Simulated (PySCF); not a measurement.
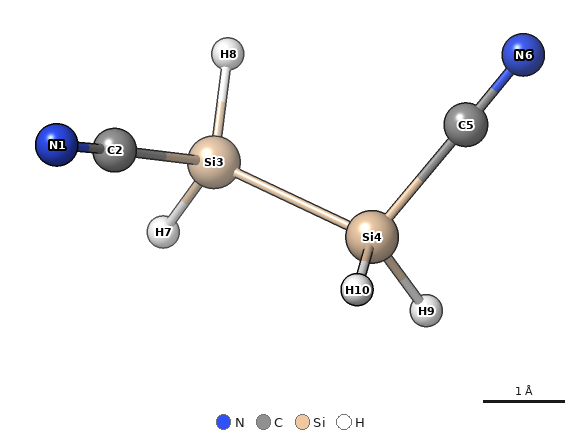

This is the input geometry for a relaxation of C2H4N2Si2. The picture is a ball-and-stick view, seen at a tilt.

The start comes from GFN2-xTB. Its atoms were then displaced at random by about 0.01 Å.

All numbers below come from PBE0-D3(BJ)/def2-SVP geometry optimisation, gas phase (PySCF 2.14.0, density-fitted response routines).

```xyz
10

N    -2.6574    1.9370    0.1144
C    -2.0829    0.9990   -0.0717
Si   -1.0853   -0.5470   -0.3356
Si    1.0104   -0.2266    0.7298
C     2.2180    0.2213   -0.5932
N     2.9571    0.5004   -1.4177
H    -1.8739   -1.6075    0.2719
H    -0.9940   -0.7171   -1.7850
H     1.5242   -1.4449    1.3527
H     1.0343    0.8644    1.7134
```

What does the optimiser find from here?

The largest moves after the best rigid fit, 0.73 Å, are those of N1 and N6. By element the largest moves are N 0.73 Å, H 0.56 Å, C 0.39 Å, Si 0.16 Å. Among the contacts that change: N1–C2 1.116 → 1.160 Å, Si3–H7 1.455 → 1.489 Å, Si3–H8 1.462 → 1.488 Å, Si3–Si4 2.373 → 2.348 Å. Among the angles between lasting bonds that change: Si3–Si4–H10 114.5° → 111.5°, C2–Si3–H7 104.8° → 107.8°, Si4–Si3–H8 113.9° → 111.5°. Among other motions, groups turn about Si3–Si4 by about 35°. Over 15 geometry steps the energy falls by 0.232 eV.

The structure at the end:

```xyz
10

N    -2.2097    2.1740   -0.4097
C    -1.8159    1.0851   -0.3434
Si   -1.1260   -0.6304   -0.2002
Si    1.0162   -0.3876    0.7288
C     2.0140    0.5467   -0.5239
N     2.6092    1.1265   -1.3331
H    -2.0261   -1.4105    0.6940
H    -1.0648   -1.2286   -1.5614
H     1.6757   -1.7057    0.9430
H     0.9778    0.4095    1.9846
```

The end point in the same view:

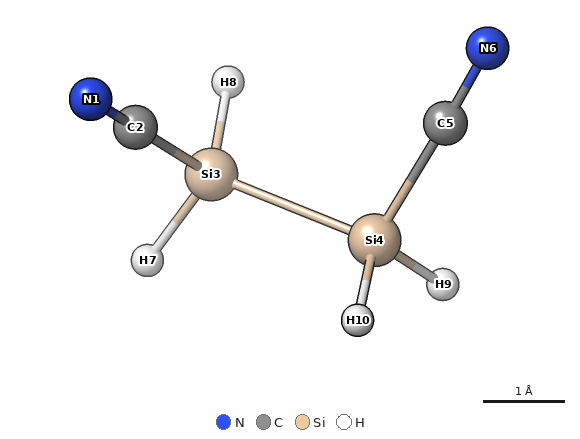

Run time: the PBE0-D3(BJ)/def2-SVP geometry optimisation behind this (10 atoms in its input) took 86 s of wall time on one thread of Arm Neoverse V1, with a peak memory of 0.45 GiB. The host was shared with other jobs.
